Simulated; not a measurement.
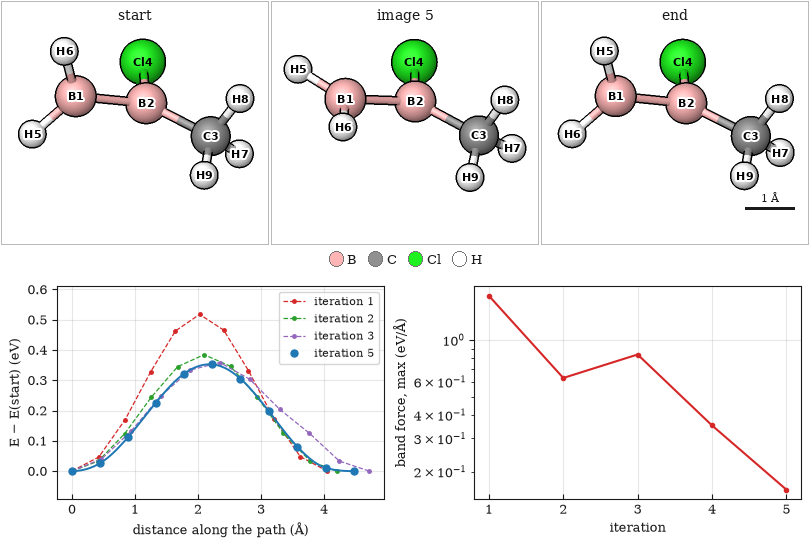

A nudged-elastic-band calculation for CH5B2Cl. Images are numbered from 0 (start) to 10 (end). The plot follows the band through its iterations. A ball-and-stick model, seen from a free direction.

Theory: RKS B3LYP-D4/def2-SVP. Settings: 9 movable images; climbing image; force threshold 0.2 eV/Å; iteration limit 60; starting path by image-dependent pair potential.

**Judge this run.**

The run is converged, with reservations. The band converged in 5 iterations. The largest component of the band force went from 1.7 to 0.16 eV/Å. The climbing image converged on the top of the path. Its curvatures weren't checked. The force threshold is loose. The first iteration put the highest image at 0.52 eV. The two ends have the same energy, and the highest point, image 5, lies 0.35 eV above the start.

Cost: 2.4 min on 1 thread of Arm Neoverse V2, with other jobs on the host, peak memory 0.16 GiB.
